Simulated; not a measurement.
# CsTlAs: one candidate structure, part 2 of 3

Where does CsTlAs go from the start given, LaSF type (P4/nmm, No. 129)?

DFT PBE, scalar-relativistic, plane waves, PAW.

## 3. Rough relaxation on the coarse mesh

Contents of input.yaml:

```yaml
crystal:
  lattice:
    - [4.6401695247, 0.0, 0.0]
    - [0.0, 4.6401695247, 0.0]
    - [0.0, 0.0, 8.0054927314]
  atoms:
    - { symbol: Cs, position: [0.5, 0.0, 0.2305] }
    - { symbol: Cs, position: [0.0, 0.5, 0.7695] }
    - { symbol: Tl, position: [0.5, 0.0, 0.648] }
    - { symbol: Tl, position: [0.0, 0.5, 0.352] }
    - { symbol: As, position: [0.0, 0.0, 0.0] }
    - { symbol: As, position: [0.5, 0.5, 0.0] }
basis:
  ecutwfc: 420
kpoints:
  mp_grid: { grid: [4, 4, 2] }
hamiltonian:
  xc: pbe
scf:
  occupations: { method: gaussian, width: 0.1 }
  lower_state_search: "off"
output:
  forces: true
  stress: true
  eigenvalues: true
relax:
  adjacent_minimum: "off"
  f_tol: 0.04
  max_steps: 70
  cell: { stress_tol: 0.4 }
```

Command:

```
$ dft run input.yaml --threads 1 --pin off --max-ram 2560MiB --backend cpu --events-out ev --progress --plain --runs-dir out
```

Log:

```text
Warning: RAYON_NUM_THREADS=1 ignored (pool sized by the plan → 1); use --threads N
Engine: dft, aarch64-unknown-linux-gnu
Pseudopotentials: kind: paw
Pseudopotential: Cs, paw, valence charge 9, recommended cutoff 420 eV (normal), Cs.paw
Pseudopotential: Tl, paw, valence charge 13, recommended cutoff 420 eV (normal), Tl.paw
Pseudopotential: As, paw, valence charge 15, recommended cutoff 420 eV (normal), As.paw
Functional definition: PBE
  parameter kappa = 0.804
  parameter beta = 0.06672455060314922
  exchange = pbe_x(kappa = kappa, mu = beta*pi^2/3)
  correlation = pbe_c(beta = beta)
Crystal: 6 atoms, lattice volume = 172.368 Å³
Basis set: ecut = 420 eV, 3355 PW (Γ), exchange–correlation on 64×64×108 points (8 copies of the dense FFT grid, shifted against one another)
Bands: 45, of which v1, the nominal top of the filled ones, is band 37 counted from 1 (36 counted from 0)
Symmetry: 16 space group operations
Space group: P4/nmm (ITA 129), of the structure as read, at distance tolerance 5.6e-5 Å
k-points: 12 of 32
Non-local potential: Cs, projectors of the file, l = 0: 3, l = 1: 2, l = 2: 2, l = 3: 2
Non-local potential: Tl, projectors of the file, l = 0: 2, l = 1: 2, l = 2: 2, l = 3: 1
Non-local potential: As, projectors of the file, l = 0: 2, l = 1: 2, l = 2: 3, l = 3: 1
PAW form: soft (Blöchl's): semilocal exchange-correlation on the pseudo side does not see the compensation charge
PAW one-centre angular grid: Cs, 194 points (default); XC on 64 Gauss nodes
PAW one-centre angular grid: Tl, 590 points (default); XC on 64 Gauss nodes
PAW one-centre angular grid: As, 590 points (default); XC on 64 Gauss nodes
Initial density: superposition of atomic densities (neutral atoms: chi_scale 0, normalization atom), corrected by the library's trained network
Initial wavefunctions: pseudopotential atomic-orbital guess
Functional: x = pbe(κ = 0.804, μ = 0.2195149727645171), c = pbe(β = 0.06672455060314922)
SCF iter   1: F=—  HF=-43937.990558 eV  |F-HF|=—  |Δ(HF+E_count)|=         —  Δρ=2.95e-3  dr2=2.94e-2  ethr=1.77e-3  ⟨swp⟩=9.6  Hψ=2317  notcnv=0
preconditioner: auto → Kerker (q_TF=auto, 2.370 Å⁻¹)  [metal: Δε(μ)=0.070 eV  Ē_g=10.807 eV  σ=0.100 eV  W_gap=0.38  n_scr=38 (ndim 8)  ℏωp=20.0 eV  f_vac=0.000  D(μ)=5.25/eV (n_scr^D=36)]
SCF iter   2: F=—  HF=-43937.987119 eV  |F-HF|=—  |Δ(HF+E_count)|=   3.44e-3  Δρ=1.82e-3  dr2=1.42e-2  ethr=3.97e-5  ⟨swp⟩=1.5  Hψ=651  notcnv=0
SCF iter   3: F=—  HF=-43937.984909 eV  |F-HF|=—  |Δ(HF+E_count)|=   2.21e-3  Δρ=3.99e-4  dr2=8.13e-4  ethr=1.91e-5  ⟨swp⟩=2.0  Hψ=686  notcnv=0
SCF iter   4: F=—  HF=-43937.984844 eV  |F-HF|=—  |Δ(HF+E_count)|=   6.46e-5  Δρ=1.70e-4  dr2=1.20e-4  ethr=1.10e-6  ⟨swp⟩=2.4  Hψ=915  notcnv=0
SCF iter   5: F=—  HF=-43937.984783 eV  |F-HF|=—  |Δ(HF+E_count)|=   6.14e-5  Δρ=8.47e-5  dr2=3.44e-5  ethr=1.62e-7  ⟨swp⟩=2.0  Hψ=969  notcnv=0
SCF iter   6: F=—  HF=-43937.984813 eV  |F-HF|=—  |Δ(HF+E_count)|=   3.06e-5  Δρ=3.14e-5  dr2=2.40e-6  ethr=4.65e-8  ⟨swp⟩=2.2  Hψ=720  notcnv=0
SCF iter   7: F=—  HF=-43937.984814 eV  |F-HF|=—  |Δ(HF+E_count)|=   7.68e-7  Δρ=9.31e-6  dr2=3.58e-7  ethr=3.24e-9  ⟨swp⟩=2.2  Hψ=728  notcnv=0
SCF iter   8: F=-43937.984814 eV  HF=-43937.984814 eV  |F-HF|=4.03e-9  |Δ(HF+E_count)|=   3.64e-8  Δρ=2.72e-6  dr2=2.21e-8  ethr=1.35e-10  ⟨swp⟩=9.8  Hψ=2295  notcnv=0
SCF 1 converged in 8 iterations: F = -43937.984814 eV  dr2 = 2.21e-8
relax step   1: F+E_penalty+E_count = -43937.98481406 eV  Δ(F+E_penalty+E_count) = +0.000e0 eV  max|allowed force component| = 1.518e0 eV/Å  Δτ_max = 0.0000 Å  P = +10.815 GPa  Ω = 172.368 Å³  (8 SCF iters, dr2 threshold 1.00e-7 eV, accepted)
Crystal: 6 atoms, lattice volume = 196.156 Å³
Basis set: ecut = 420 eV, 3783 PW (Γ), exchange–correlation on 64×64×108 points (8 copies of the dense FFT grid, shifted against one another)
Initial density: handed on by an earlier stage of this run
Initial wavefunctions: those handed on with the density
iter 1 solved again at ethr=2.89e-4 eV; its pass at ethr=3.10e-3 eV (dr2=2.14e-1 eV) is discarded
SCF iter   1: F=—  HF=-43939.614078 eV  |F-HF|=—  |Δ(HF+E_count)|=         —  Δρ=4.48e-3  dr2=2.17e-1  ethr=2.89e-4  ⟨swp⟩=1.0  Hψ=3103  notcnv=0
preconditioner: auto → Kerker (q_TF=auto, 2.319 Å⁻¹)  [metal: Δε(μ)=0.050 eV  Ē_g=10.549 eV  σ=0.100 eV  W_gap=0.27  n_scr=38 (ndim 8)  ℏωp=18.7 eV  f_vac=0.000  D(μ)=5.36/eV (n_scr^D=36)]
SCF iter   2: F=—  HF=-43939.597497 eV  |F-HF|=—  |Δ(HF+E_count)|=   1.66e-2  Δρ=2.84e-3  dr2=9.36e-2  ethr=2.89e-4  ⟨swp⟩=1.0  Hψ=540  notcnv=0
SCF iter   3: F=—  HF=-43939.586193 eV  |F-HF|=—  |Δ(HF+E_count)|=   1.13e-2  Δρ=6.67e-4  dr2=2.40e-3  ethr=1.26e-4  ⟨swp⟩=2.5  Hψ=980  notcnv=0
SCF iter   4: F=—  HF=-43939.584663 eV  |F-HF|=—  |Δ(HF+E_count)|=   1.53e-3  Δρ=4.30e-4  dr2=4.49e-4  ethr=3.24e-6  ⟨swp⟩=2.0  Hψ=977  notcnv=0
SCF iter   5: F=—  HF=-43939.584667 eV  |F-HF|=—  |Δ(HF+E_count)|=   3.50e-6  Δρ=1.12e-4  dr2=5.14e-5  ethr=6.06e-7  ⟨swp⟩=2.1  Hψ=914  notcnv=0
SCF iter   6: F=—  HF=-43939.584655 eV  |F-HF|=—  |Δ(HF+E_count)|=   1.15e-5  Δρ=3.80e-5  dr2=4.35e-6  ethr=6.95e-8  ⟨swp⟩=2.0  Hψ=986  notcnv=0
SCF iter   7: F=-43939.584657 eV  HF=-43939.584657 eV  |F-HF|=7.03e-8  |Δ(HF+E_count)|=   1.64e-6  Δρ=1.02e-5  dr2=3.34e-7  ethr=8.11e-10  ⟨swp⟩=9.1  Hψ=2653  notcnv=0
SCF 2 converged in 7 iterations: F = -43939.584657 eV  dr2 = 3.34e-7
relax step   2: F+E_penalty+E_count = -43939.58465703 eV  Δ(F+E_penalty+E_count) = -1.600e0 eV  max|allowed force component| = 1.054e0 eV/Å  Δτ_max = 0.1678 Å  P = +4.411 GPa  Ω = 196.156 Å³  energy of the carried Pulay correction = -2.943e-3 eV  (7 SCF iters, dr2 threshold 6.00e-7 eV, accepted)
Crystal: 6 atoms, lattice volume = 211.957 Å³
Basis set: ecut = 420 eV, 4161 PW (Γ), exchange–correlation on 64×64×108 points (8 copies of the dense FFT grid, shifted against one another)
iter 1 solved again at ethr=6.59e-4 eV; its pass at ethr=3.10e-3 eV (dr2=4.88e-1 eV) is discarded
SCF iter   1: F=—  HF=-43940.465642 eV  |F-HF|=—  |Δ(HF+E_count)|=         —  Δρ=5.89e-3  dr2=4.86e-1  ethr=6.59e-4  ⟨swp⟩=1.2  Hψ=3127  notcnv=0
preconditioner: auto → Kerker (q_TF=auto, 2.289 Å⁻¹)  [metal: Δε(μ)=0.034 eV  Ē_g=10.448 eV  σ=0.100 eV  W_gap=0.18  n_scr=38 (ndim 8)  ℏωp=18.0 eV  f_vac=0.004  D(μ)=6.41/eV (n_scr^D=46)]
SCF iter   2: F=—  HF=-43940.424806 eV  |F-HF|=—  |Δ(HF+E_count)|=   4.08e-2  Δρ=2.79e-3  dr2=1.11e-1  ethr=6.57e-4  ⟨swp⟩=1.1  Hψ=541  notcnv=0
SCF iter   3: F=—  HF=-43940.412177 eV  |F-HF|=—  |Δ(HF+E_count)|=   1.26e-2  Δρ=1.21e-3  dr2=2.32e-2  ethr=1.50e-4  ⟨swp⟩=2.0  Hψ=660  notcnv=0
SCF iter   4: F=—  HF=-43940.409443 eV  |F-HF|=—  |Δ(HF+E_count)|=   2.73e-3  Δρ=6.70e-4  dr2=4.25e-3  ethr=3.13e-5  ⟨swp⟩=2.0  Hψ=768  notcnv=0
SCF iter   5: F=—  HF=-43940.409239 eV  |F-HF|=—  |Δ(HF+E_count)|=   2.04e-4  Δρ=2.95e-4  dr2=3.78e-4  ethr=5.74e-6  ⟨swp⟩=2.2  Hψ=710  notcnv=0
SCF iter   6: F=—  HF=-43940.409334 eV  |F-HF|=—  |Δ(HF+E_count)|=   9.54e-5  Δρ=9.06e-5  dr2=7.04e-5  ethr=5.11e-7  ⟨swp⟩=2.0  Hψ=994  notcnv=0
SCF iter   7: F=—  HF=-43940.409339 eV  |F-HF|=—  |Δ(HF+E_count)|=   5.19e-6  Δρ=4.07e-5  dr2=1.06e-5  ethr=9.51e-8  ⟨swp⟩=2.0  Hψ=913  notcnv=0
SCF iter   8: F=-43940.409342 eV  HF=-43940.409342 eV  |F-HF|=2.34e-7  |Δ(HF+E_count)|=   2.52e-6  Δρ=1.15e-5  dr2=5.53e-7  ethr=8.11e-10  ⟨swp⟩=6.8  Hψ=2751  notcnv=0
SCF 3 converged in 8 iterations: F = -43940.409342 eV  dr2 = 5.53e-7
relax step   3: F+E_penalty+E_count = -43940.40934155 eV  Δ(F+E_penalty+E_count) = -8.247e-1 eV  max|allowed force component| = 1.307e0 eV/Å  Δτ_max = 0.1954 Å  P = +1.788 GPa  Ω = 211.957 Å³  energy of the carried Pulay correction = -4.699e-3 eV  (8 SCF iters, dr2 threshold 6.00e-7 eV, accepted)
[... from here on, the SCF cycles and remarks between the steps are left out ...]
relax step   4: F+E_penalty+E_count = -43941.16909475 eV  Δ(F+E_penalty+E_count) = -7.598e-1 eV  max|allowed force component| = 1.623e0 eV/Å  Δτ_max = 0.1951 Å  P = +0.984 GPa  Ω = 217.723 Å³  energy of the carried Pulay correction = -5.304e-3 eV  (7 SCF iters, dr2 threshold 6.00e-7 eV, accepted)
relax step   5: F+E_penalty+E_count = -43941.93258622 eV  Δ(F+E_penalty+E_count) = -7.635e-1 eV  max|allowed force component| = 1.467e0 eV/Å  Δτ_max = 0.1951 Å  P = +0.563 GPa  Ω = 221.431 Å³  energy of the carried Pulay correction = -5.685e-3 eV  (8 SCF iters, dr2 threshold 6.00e-7 eV, accepted)
relax step   6: F+E_penalty+E_count = -43942.52434582 eV  Δ(F+E_penalty+E_count) = -5.918e-1 eV  max|allowed force component| = 9.829e-1 eV/Å  Δτ_max = 0.1953 Å  P = +0.484 GPa  Ω = 223.030 Å³  energy of the carried Pulay correction = -5.846e-3 eV  (6 SCF iters, dr2 threshold 6.00e-7 eV, accepted)
relax step   7: F+E_penalty+E_count = -43942.91268391 eV  Δ(F+E_penalty+E_count) = -3.883e-1 eV  max|allowed force component| = 4.111e-1 eV/Å  Δτ_max = 0.1937 Å  P = +0.416 GPa  Ω = 224.381 Å³  energy of the carried Pulay correction = -5.982e-3 eV  (7 SCF iters, dr2 threshold 6.00e-7 eV, accepted)
relax step   8: F+E_penalty+E_count = -43943.08569557 eV  Δ(F+E_penalty+E_count) = -1.730e-1 eV  max|allowed force component| = 1.092e-1 eV/Å  Δτ_max = 0.1950 Å  P = -0.108 GPa  Ω = 229.413 Å³  energy of the carried Pulay correction = -6.480e-3 eV  (7 SCF iters, dr2 threshold 6.00e-7 eV, accepted)
relax step   9: F+E_penalty+E_count = -43943.11273133 eV  Δ(F+E_penalty+E_count) = -2.704e-2 eV  max|allowed force component| = 8.153e-2 eV/Å  Δτ_max = 0.0087 Å  P = +0.013 GPa  Ω = 228.076 Å³  energy of the carried Pulay correction = -6.349e-3 eV  (5 SCF iters, dr2 threshold 6.00e-7 eV, accepted)
relax step  10: F+E_penalty+E_count = -43943.12026131 eV  Δ(F+E_penalty+E_count) = -7.530e-3 eV  max|allowed force component| = 2.217e-1 eV/Å  Δτ_max = 0.0204 Å  P = +0.004 GPa  Ω = 226.290 Å³  energy of the carried Pulay correction = -6.172e-3 eV  (7 SCF iters, dr2 threshold 6.00e-7 eV, accepted)
relax step  11: F+E_penalty+E_count = -43943.13468218 eV  Δ(F+E_penalty+E_count) = -1.442e-2 eV  max|allowed force component| = 5.582e-2 eV/Å  Δτ_max = 0.0422 Å  P = +0.081 GPa  Ω = 227.907 Å³  energy of the carried Pulay correction = -6.332e-3 eV  (6 SCF iters, dr2 threshold 6.00e-7 eV, accepted)
relax step  12: F+E_penalty+E_count = -43943.13536154 eV  Δ(F+E_penalty+E_count) = -6.794e-4 eV  max|allowed force component| = 3.265e-3 eV/Å  Δτ_max = 0.0096 Å  P = +0.017 GPa  Ω = 228.169 Å³  energy of the carried Pulay correction = -6.358e-3 eV  (5 SCF iters, dr2 threshold 1.95e-7 eV, accepted)
Basis set: ecut = 420 eV, 4417 PW (Γ), exchange–correlation on 72×72×120 points (8 copies of the dense FFT grid, shifted against one another)
Initial wavefunctions: pseudopotential atomic-orbital guess (no wavefunctions were taken with the density)
iter 1 solved again at ethr=1.02e-7 eV; its pass at ethr=3.10e-3 eV (dr2=7.54e-5 eV) is discarded
SCF iter   1: F=—  HF=-43943.150122 eV  |F-HF|=—  |Δ(HF+E_count)|=         —  Δρ=2.37e-4  dr2=1.51e-5  ethr=1.02e-7  ⟨swp⟩=3.1  Hψ=3844  notcnv=0
preconditioner: auto → Resta (q_TF=auto, 2.261 Å⁻¹)  ε∞=3.7  [insulator: Δε(μ)=0.459 eV  Ē_g=10.611 eV  σ=0.100 eV  W_gap=1.00  n_scr=46 (ndim 8)  ℏωp=17.4 eV  f_vac=0.113  D(μ)=0.03/eV (n_scr^D=0)  ε∞_Penn≈3.7]
SCF iter   2: F=—  HF=-43943.150384 eV  |F-HF|=—  |Δ(HF+E_count)|=   2.62e-4  Δρ=1.25e-4  dr2=5.02e-6  ethr=2.04e-8  ⟨swp⟩=2.0  Hψ=982  notcnv=0
SCF iter   3: F=—  HF=-43943.150481 eV  |F-HF|=—  |Δ(HF+E_count)|=   9.66e-5  Δρ=5.20e-5  dr2=7.32e-7  ethr=6.78e-9  ⟨swp⟩=2.0  Hψ=776  notcnv=0
SCF iter   4: F=—  HF=-43943.150495 eV  |F-HF|=—  |Δ(HF+E_count)|=   1.41e-5  Δρ=5.34e-6  dr2=1.49e-8  ethr=9.90e-10  ⟨swp⟩=2.1  Hψ=866  notcnv=0
SCF iter   5: F=-43943.150495 eV  HF=-43943.150495 eV  |F-HF|=3.08e-9  |Δ(HF+E_count)|=   7.76e-8  Δρ=7.96e-7  dr2=8.24e-10  ethr=5.19e-12  ⟨swp⟩=7.8  Hψ=2257  notcnv=0
SCF 13 converged in 5 iterations: F = -43943.150495 eV  dr2 = 8.24e-10
relax step  13: F+E_penalty+E_count = -43943.15049523 eV  Δ(F+E_penalty+E_count) = -1.513e-2 eV  max|allowed force component| = 3.583e-3 eV/Å  Δτ_max = 0.0000 Å  P = +0.137 GPa  Ω = 228.169 Å³  stress off target by 1.38e-1 GPa  SCF on the basis re-selected at this cell (its energy is not comparable with the rows above)  (5 SCF iters)
basis re-selected at this cell: Δ(F+E_penalty+E_count) = -1.513e-2 eV, ΔP = +0.119 GPa vs the last step (what re-selecting the basis moved, of the pressure what is left beyond the Pulay correction that the steps carried, after the strain that the cell walked since its last selection, with what the two solves' SCF thresholds leave and, on support functions, any second-order correction that the steps lacked; it is no measure of the basis error at this ecutwfc). The dense FFT grid was sized anew with the basis: this SCF ran on 36×36×60 points, the steps before it on 32×32×54, so part of this shift can come from that change (see relax.cell in the input reference). This SCF's stress stands 1.38e-1 GPa from its target on what of the cell is left free (relax.cell.stress_tol is 4.00e-1 GPa) and its largest allowed force component is 3.58e-3 eV/Å (relax.f_tol is 4.00e-2 eV/Å): within both
SCF converged after 5 iterations
Free energy (F): -43943.150495 eV
Harris-Foulkes:  -43943.150495 eV  (|F-HF|=3.08e-9)
Internal energy: -43943.150370 eV  (E = F + TS)
E sigma→0 (E₀):  -43943.150433 eV
Entropy (-TS):   -0.000125 eV (-0.021 meV/atom)
Fermi energy:    7.003664 eV
--- Per-component energies (eV) ---
  E_band       = -692.505806
  E_kinetic    = 1157.471096
  E_local      = -9139.433810  (includes V_loc(G=0)·N_el)
  E_nonlocal   = -647.794775
  E_hartree    = 4377.245100
  E_xc         = -967.894862
  E_vxc        = -694.955799  (∫ρ·V_xc dr)
  E_paw        = -34131.691012  (= ΣΔE_a)
  E_vpaw       = -122.283577  (= ΣTr[D̂ρ^β])
  E_aug_tail   = 0.000078  (compensation charges beyond the density's cutoff)
  E_ewald      = -4591.052184
  E_smearing   = -0.000125  (= −TS)
  E_closure    = 0.000000  (closes the sum)
  Σ components = -43943.150495   (vs F -43943.150495, Δ=0.00e0)
--- Forces (eV/Å), atoms counted from 1 ---
  atom   1  Cs     0.00000000     0.00000000    -0.00158843
  atom   2  Cs     0.00000000     0.00000000     0.00158843
  atom   3  Tl    -0.00000000     0.00000000     0.00358251
  atom   4  Tl    -0.00000000     0.00000000    -0.00358251
  atom   5  As     0.00000000     0.00000000     0.00000000
  atom   6  As    -0.00000000     0.00000000     0.00000000
  max |Σ_I F_I| component: 1.94e-26 eV/Å
--- Stress (GPa, compression-positive) ---
        0.135949       0.000000       0.000000
        0.000000       0.135949       0.000000
        0.000000       0.000000       0.138342
  P = ⅓ Tr σ = 0.1367 GPa (1.367 kbar)
--- Band table (eV; the first three rows and the last of 12) ---
  k-point 0: bands = ["-28.3218", "-28.3200", "-28.3194", "-28.3132", "-28.2348", "-28.2348", "-28.2337", "-28.2337", "-28.2035", "-28.2010", "-15.5273", "-15.5077", "-4.4601", "-4.3975", "-4.2683", "-4.2417", "-4.2417", "-4.2327", "-4.2221", "-4.2040", "-4.2040", "-4.1874", "-4.1379", "-2.4246", "-2.4246", "-2.3650", "-2.3290", "-2.3290", "-2.2021", "-1.7977", "0.6899", "2.4305", "4.3542", "4.3542", "6.4648", "6.7760", "7.3769", "7.3769", "7.7664", "8.1976", "9.1423", "9.4601", "9.4601", "10.4674", "10.6114"]
  k-point 1: bands = ["-28.3218", "-28.3200", "-28.3194", "-28.3132", "-28.2348", "-28.2348", "-28.2337", "-28.2337", "-28.2035", "-28.2010", "-15.5260", "-15.5091", "-4.4599", "-4.3915", "-4.2685", "-4.2395", "-4.2395", "-4.2326", "-4.2222", "-4.2069", "-4.2069", "-4.2050", "-4.1445", "-2.4700", "-2.4025", "-2.4025", "-2.3503", "-2.3503", "-2.0144", "-1.7977", "0.5671", "2.4983", "4.3469", "4.3469", "6.4215", "6.7656", "7.2926", "7.3662", "7.3662", "8.5189", "9.5398", "9.5398", "9.9499", "10.1111", "11.1428"]
  k-point 2: bands = ["-28.3214", "-28.3197", "-28.3190", "-28.3142", "-28.2347", "-28.2347", "-28.2339", "-28.2339", "-28.2031", "-28.2014", "-15.5205", "-15.5066", "-4.4772", "-4.4662", "-4.2630", "-4.2530", "-4.2518", "-4.2459", "-4.2312", "-4.1994", "-4.1781", "-4.1689", "-3.8525", "-2.6942", "-2.5246", "-2.4018", "-2.3622", "-2.2962", "-2.0898", "-1.9155", "0.8874", "2.2946", "4.6169", "4.6788", "5.6235", "6.5857", "6.5933", "6.7780", "8.3960", "8.8552", "9.1940", "9.2452", "9.7498", "10.0272", "10.4615"]
  k-point 11: bands = ["-28.3205", "-28.3205", "-28.3166", "-28.3166", "-28.2350", "-28.2350", "-28.2337", "-28.2337", "-28.2022", "-28.2022", "-15.5030", "-15.5030", "-4.4853", "-4.4853", "-4.2529", "-4.2529", "-4.2215", "-4.2215", "-4.2126", "-4.2126", "-4.1553", "-4.1553", "-3.0773", "-3.0773", "-2.6020", "-2.6020", "-2.3730", "-2.3730", "-1.9448", "-1.9448", "0.5299", "0.5299", "4.8507", "4.8507", "5.0598", "5.0598", "8.6198", "8.6198", "9.1488", "9.1488", "9.4295", "9.4295", "10.1063", "10.1063", "12.3574"]
--- Relaxed structure (12 steps of the walk, 12 accepted, 1 SCFs on fresh bases) ---
  F+E_penalty+E_count = -43943.15049523 eV   max|allowed force component| = 3.583e-3 eV/Å   (the final SCF, on the basis selected at the relaxed cell)
  cell:  # Å, volume = 228.1691 Å³
    - [5.076254145326264, 3.4524511225249376e-33, 0.0]
    - [3.4524511225249376e-33, 5.076254145326264, 0.0]
    - [0.0, 0.0, 8.854625082621903]
  atoms:
    - { symbol: Cs, position: [0.5, -8.849662877646931e-37, 0.3087760918652186] }
    - { symbol: Cs, position: [-2.269837196098684e-36, 0.5, 0.6912239081347815] }
    - { symbol: Tl, position: [0.5, -1.2092287443501339e-36, 0.8081651135622876] }
    - { symbol: Tl, position: [4.863936848782937e-36, 0.5, 0.19183488643771246] }
    - { symbol: As, position: [6.4852491317105735e-37, 2.1955270497978518e-36, -7.22305519547718e-20] }
    - { symbol: As, position: [0.5, 0.5, -7.223055195477178e-20] }
```

Run time: 84 s. Hardware: 1 thread of Arm Neoverse V2, shared host; peak memory 0.5 GiB.

Relaxation path:

```
step  E - E(step 1) (eV/cell)  largest force component (eV/Å)  pressure (GPa)  volume (Å³)
   1                   0.0000                          1.5179           10.82       172.37
   2                  -1.5998                          1.0540            4.41       196.16
   3                  -2.4245                          1.3066            1.79       211.96
   4                  -3.1843                          1.6227            0.98       217.72
   5                  -3.9478                          1.4671            0.56       221.43
   6                  -4.5395                          0.9829            0.48       223.03
   7                  -4.9279                          0.4111            0.42       224.38
   8                  -5.1009                          0.1092           -0.11       229.41
   9                  -5.1279                          0.0815            0.01       228.08
  10                  -5.1354                          0.2217            0.00       226.29
  11                  -5.1499                          0.0558            0.08       227.91
  12                  -5.1505                          0.0033            0.02       228.17
  13                  -5.1657                          0.0036            0.14       228.17
```

Step 1 is the start. Step 13 repeats the geometry before it on a plane-wave basis chosen anew for that cell, so its energy need not be comparable with the rows above.

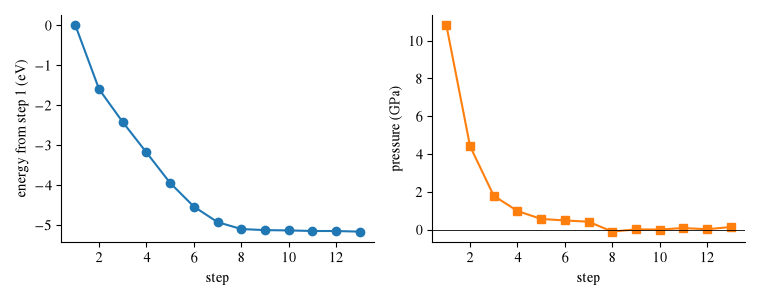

Energy and pressure along the relaxation.

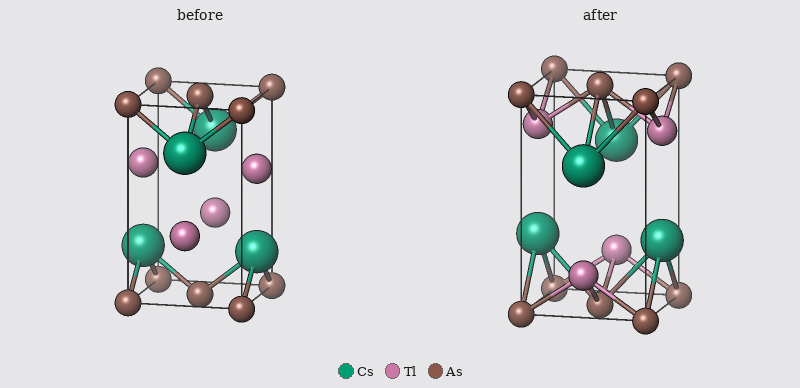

Before and after, at one scale.

|  | before | after | change |
| --- | --- | --- | --- |
| a (Å) | 4.640 | 5.076 | +9.4 % |
| b (Å) | 4.640 | 5.076 | +9.4 % |
| c (Å) | 8.005 | 8.855 | +10.6 % |
| volume (Å³/atom) | 28.73 | 38.03 | +32.4 % |
| shortest distance (Å) | 2.964 | 3.054 | +3.0 % |
| space group (0.01 Å) | P4/nmm | P4/nmm | same |

Forces and stress were held to the start's 16 operations: a distortion of lower symmetry was not tested.

[end of part 2 of 3]
